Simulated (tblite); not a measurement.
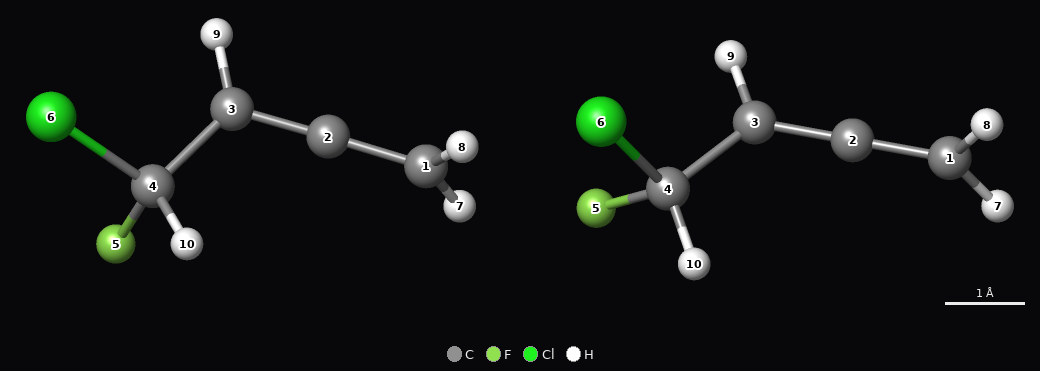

Two geometries of C$_{4}$H$_{4}$ClF, drawn at one scale. One is the start of a relaxation, the other its converged end. A ball-and-stick model, seen face on.

Method: tblite, GFN2-xTB geometry optimisation, gas phase. 

**Which of the two is the end point?**

The right one is the relaxed one. The atom that moves furthest after the best rigid fit is F5 (0.68 Å). Largest moves by element: F 0.68 Å, Cl 0.58 Å, H 0.48 Å, C 0.23 Å. Among the contacts that change: C1–C2 1.318 → 1.291 Å, C3–H9 1.058 → 1.081 Å, C4–H10 1.117 → 1.095 Å, C4–Cl6 1.789 → 1.804 Å. Bond angles that change, for instance: H7–C1–H8 128.1° → 116.7°, C4–C3–H9 125.8° → 115.3°, C2–C3–C4 116.6° → 123.2°. Groups turn about C3–C4 by about 35°. The energy falls by 0.253 eV in 61 geometry steps.
